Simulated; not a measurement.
CH5GaO2 (charge +1): geometry relaxation (part 1 of 2)

CH5GaO2, charge +1, multiplicity 2, computed with HF/STO-3G, UHF.

The geometry was optimised with HF/STO-3G. Figures and captions count atoms from 1; the log counts them from 0 in places.

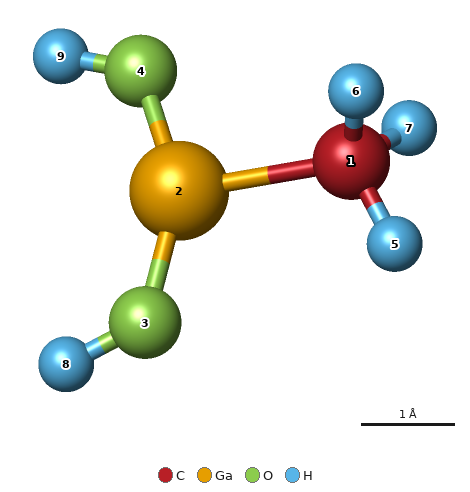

**Figure 1.** The input geometry (ball-and-stick view, seen at a tilt; atoms are numbered from 1 in the order of the input). Sticks mark near contacts. Bond lengths as drawn: C–Ga 1.97 Å, C–H 1.08 Å, Ga–O 1.56 Å and H–O 0.97 Å.

Input file:
```yaml
crystal:
  periodic: [false, false, false]
  atoms:
    - {symbol: C, position_ang: [0.120066, 0.630572, -1.180784]}
    - {symbol: Ga, position_ang: [-0.043615, -0.303959, 0.542632]}
    - {symbol: O, position_ang: [0.272442, -1.802418, 0.238036]}
    - {symbol: O, position_ang: [-0.429646, 0.804263, 1.576866]}
    - {symbol: H, position_ang: [0.203189, -0.055108, -2.013057]}
    - {symbol: H, position_ang: [0.995779, 1.266383, -1.208241]}
    - {symbol: H, position_ang: [-0.729289, 1.271668, -1.376869]}
    - {symbol: H, position_ang: [0.279820, -2.524923, 0.881597]}
    - {symbol: H, position_ang: [-0.580346, 0.667421, 2.522920]}
basis:
  gaussian:
    orbitals: STO-3G
total_charge: 1
magnetization:
  spin_polarized: true
  initial_magnetization: 1
hamiltonian:
  xc: hf
relax: {}
```

Machine: 1 thread of AMD EPYC (Zen 3), 64 GiB of memory available, shared host.

Launch command:
```bash
dft run in.yaml --threads 1 --pin off --max-ram 3480MiB --events-out events.jsonl --progress --plain --runs-dir runs
```

The program's output:
```
The last accepted step is kept in runs//last_step.txt (removed where the run ends without a failure and the disk answers)
Functional definition: HF
  name "HF"
  exchange = exact_x
  correlation = 0
491 factors; integrals over basis functions are off by at most 2.0e-5 eV
mean field evaluation 1: about -56831.0160 eV, gradient 3.5e1 eV
mean field evaluation 2: about -56831.0993 eV, gradient 3.5e1 eV
mean field evaluation 4: about -56838.4797 eV, gradient 3.6e0 eV
mean field evaluation 8: about -56838.9333 eV, gradient 2.9e-1 eV
mean field evaluation 16: about -56838.9418 eV, gradient 3.4e-5 eV
mean field evaluation 32: about -56838.7288 eV, gradient 1.5e0 eV
mean field evaluation 64: about -56838.2685 eV, gradient 1.5e0 eV
mean field evaluation 96: about -56838.3460 eV, gradient 2.4e-1 eV
mean field evaluation 128: about -56838.9418 eV, gradient 3.5e-2 eV
mean field -56838.94182109 eV, -2088.7925851066 hartree, gradient 1.3e-5 eV, S^2 0.761050; 3 other end points of the search recorded, 0 dependent functions left out
the calculation of the forces begins
reference -56838.94182109 eV, -2088.7925851066 hartree; 29, 28 occupied and 9, 10 virtual orbitals, 491 factors
relax step   1: F+E_penalty+E_count = -56838.94182109 eV  Δ(F+E_penalty+E_count) = +0.000e0 eV  max|allowed force component| = 4.796e0 eV/Å  Δτ_max = 0.0000 Å  (252 SCF iters, accepted)
these checks for a lower state are left out or cut short: starts, cluster_reference, orbital_swaps, neighbouring_geometries, increment
491 factors; integrals over basis functions are off by at most 2.0e-5 eV
mean field evaluation 160: about -56839.3274 eV, gradient 1.4e-5 eV
mean field -56839.32741812 eV, -2088.8067555361 hartree, gradient 1.3e-5 eV, S^2 0.755087; 0 other end points of the search recorded, 0 dependent functions left out
the calculation of the forces begins
reference -56839.32741812 eV, -2088.8067555361 hartree; 29, 28 occupied and 9, 10 virtual orbitals, 491 factors
relax step   2: F+E_penalty+E_count = -56839.32741812 eV  Δ(F+E_penalty+E_count) = -3.856e-1 eV  max|allowed force component| = 2.736e0 eV/Å  Δτ_max = 0.0539 Å  (76 SCF iters, accepted)
these checks for a lower state are left out or cut short: starts, cluster_reference, orbital_swaps, neighbouring_geometries, increment
491 factors; integrals over basis functions are off by at most 1.9e-5 eV
mean field -56839.55820418 eV, -2088.8152367672 hartree, gradient 7.2e-9 eV, S^2 0.751061; 0 other end points of the search recorded, 0 dependent functions left out
the calculation of the forces begins
reference -56839.55820418 eV, -2088.8152367672 hartree; 29, 28 occupied and 9, 10 virtual orbitals, 491 factors
relax step   3: F+E_penalty+E_count = -56839.55820418 eV  Δ(F+E_penalty+E_count) = -2.308e-1 eV  max|allowed force component| = 1.020e0 eV/Å  Δτ_max = 0.1010 Å  (163 SCF iters, accepted)
these checks for a lower state are left out or cut short: starts, cluster_reference, orbital_swaps, neighbouring_geometries, increment
491 factors; integrals over basis functions are off by at most 1.9e-5 eV
mean field evaluation 192: about -56839.7107 eV, gradient 9.3e-6 eV
mean field -56839.71065836 eV, -2088.8208393552 hartree, gradient 9.3e-6 eV, S^2 0.750845; 0 other end points of the search recorded, 0 dependent functions left out
the calculation of the forces begins
reference -56839.71065836 eV, -2088.8208393552 hartree; 29, 28 occupied and 9, 10 virtual orbitals, 491 factors
relax step   4: F+E_penalty+E_count = -56839.71065836 eV  Δ(F+E_penalty+E_count) = -1.525e-1 eV  max|allowed force component| = 1.031e0 eV/Å  Δτ_max = 0.1370 Å  (102 SCF iters, accepted)
these checks for a lower state are left out or cut short: starts, cluster_reference, orbital_swaps, neighbouring_geometries, increment
491 factors; integrals over basis functions are off by at most 2.0e-5 eV
mean field -56839.87096794 eV, -2088.8267306236 hartree, gradient 1.4e-5 eV, S^2 0.751401; 0 other end points of the search recorded, 0 dependent functions left out
the calculation of the forces begins
reference -56839.87096794 eV, -2088.8267306236 hartree; 29, 28 occupied and 9, 10 virtual orbitals, 491 factors
relax step   5: F+E_penalty+E_count = -56839.87096794 eV  Δ(F+E_penalty+E_count) = -1.603e-1 eV  max|allowed force component| = 1.427e0 eV/Å  Δτ_max = 0.1975 Å  (68 SCF iters, accepted)
these checks for a lower state are left out or cut short: starts, cluster_reference, orbital_swaps, neighbouring_geometries, increment
491 factors; integrals over basis functions are off by at most 1.9e-5 eV
mean field -56839.89507422 eV, -2088.8276165129 hartree, gradient 8.3e-6 eV, S^2 0.751423; 0 other end points of the search recorded, 0 dependent functions left out
the calculation of the forces begins
reference -56839.89507422 eV, -2088.8276165129 hartree; 29, 28 occupied and 9, 10 virtual orbitals, 491 factors
relax step   6: F+E_penalty+E_count = -56839.89507422 eV  Δ(F+E_penalty+E_count) = -2.411e-2 eV  max|allowed force component| = 1.187e0 eV/Å  Δτ_max = 0.0394 Å  (65 SCF iters, accepted)
these checks for a lower state are left out or cut short: starts, cluster_reference, orbital_swaps, neighbouring_geometries, increment
491 factors; integrals over basis functions are off by at most 1.9e-5 eV
mean field evaluation 224: about -56839.9405 eV, gradient 1.0e-5 eV
mean field -56839.94046006 eV, -2088.8292844116 hartree, gradient 5.1e-7 eV, S^2 0.751729; 0 other end points of the search recorded, 0 dependent functions left out
the calculation of the forces begins
reference -56839.94046006 eV, -2088.8292844116 hartree; 29, 28 occupied and 9, 10 virtual orbitals, 491 factors
relax step   7: F+E_penalty+E_count = -56839.94046006 eV  Δ(F+E_penalty+E_count) = -4.539e-2 eV  max|allowed force component| = 4.497e-1 eV/Å  Δτ_max = 0.1079 Å  (109 SCF iters, accepted)
these checks for a lower state are left out or cut short: starts, cluster_reference, orbital_swaps, neighbouring_geometries, increment
491 factors; integrals over basis functions are off by at most 1.9e-5 eV
mean field -56839.95597233 eV, -2088.8298544771 hartree, gradient 2.0e-5 eV, S^2 0.751927; 0 other end points of the search recorded, 0 dependent functions left out
the calculation of the forces begins
reference -56839.95597233 eV, -2088.8298544771 hartree; 29, 28 occupied and 9, 10 virtual orbitals, 491 factors
relax step   8: F+E_penalty+E_count = -56839.95597233 eV  Δ(F+E_penalty+E_count) = -1.551e-2 eV  max|allowed force component| = 3.141e-1 eV/Å  Δτ_max = 0.0604 Å  (66 SCF iters, accepted)
these checks for a lower state are left out or cut short: starts, cluster_reference, orbital_swaps, neighbouring_geometries, increment
491 factors; integrals over basis functions are off by at most 1.9e-5 eV
mean field -56839.95840302 eV, -2088.8299438034 hartree, gradient 1.2e-5 eV, S^2 0.751847; 0 other end points of the search recorded, 0 dependent functions left out
the calculation of the forces begins
reference -56839.95840302 eV, -2088.8299438034 hartree; 29, 28 occupied and 9, 10 virtual orbitals, 491 factors
relax step   9: F+E_penalty+E_count = -56839.95840302 eV  Δ(F+E_penalty+E_count) = -2.431e-3 eV  max|allowed force component| = 3.437e-2 eV/Å  Δτ_max = 0.0230 Å  (64 SCF iters, accepted)
these checks for a lower state are left out or cut short: starts, cluster_reference, orbital_swaps, neighbouring_geometries, increment
491 factors; integrals over basis functions are off by at most 1.9e-5 eV
mean field -56839.95836704 eV, -2088.8299424813 hartree, gradient 1.5e-5 eV, S^2 0.751862; 0 other end points of the search recorded, 0 dependent functions left out
the calculation of the forces begins
reference -56839.95836704 eV, -2088.8299424813 hartree; 29, 28 occupied and 9, 10 virtual orbitals, 491 factors
relax step  10: F+E_penalty+E_count = -56839.95836704 eV  Δ(F+E_penalty+E_count) = +3.598e-5 eV  max|allowed force component| = 3.592e-2 eV/Å  Δτ_max = 0.0062 Å  (57 SCF iters, rejected (line search))
these checks for a lower state are left out or cut short: starts, cluster_reference, orbital_swaps, neighbouring_geometries, increment
491 factors; integrals over basis functions are off by at most 1.9e-5 eV
mean field evaluation 256: about -56839.9586 eV, gradient 2.2e-5 eV
mean field -56839.95857998 eV, -2088.8299503066 hartree, gradient 1.1e-5 eV, S^2 0.751860; 0 other end points of the search recorded, 0 dependent functions left out
the calculation of the forces begins
reference -56839.95857998 eV, -2088.8299503066 hartree; 29, 28 occupied and 9, 10 virtual orbitals, 491 factors
relax step  11: F+E_penalty+E_count = -56839.95857998 eV  Δ(F+E_penalty+E_count) = -1.770e-4 eV  max|allowed force component| = 7.914e-3 eV/Å  Δτ_max = 0.0030 Å  (59 SCF iters, accepted)
491 factors; integrals over basis functions are off by at most 1.9e-5 eV
mean field evaluation 288: about -56839.8028 eV, gradient 3.6e-1 eV
mean field evaluation 320: about -56839.6401 eV, gradient 7.1e-1 eV
mean field evaluation 352: about -56839.1251 eV, gradient 7.8e-1 eV
```

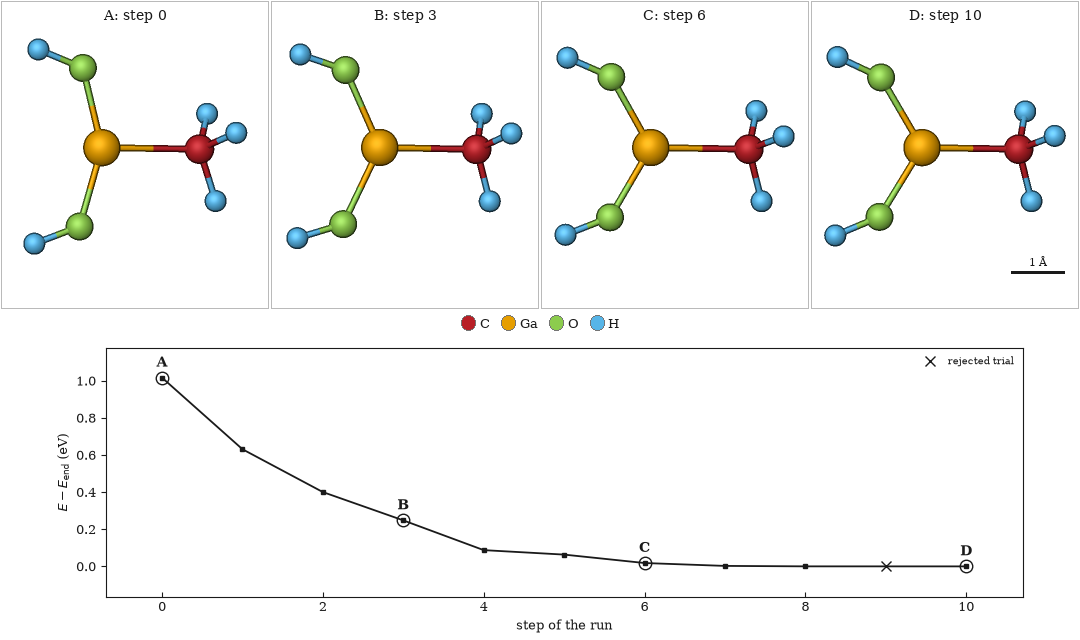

**Figure 2.** Frames of the relaxation (ball-and-stick view, seen at a tilt) above the curves, on which the letters mark them (the first geometry is step 0 here and step 1 in the log).

The run behind this (9 atoms in its input) needed 23 s of wall time on one thread of AMD EPYC 7R43 (Zen 3). The machine was shared, so the time is rough. The program was a development build.
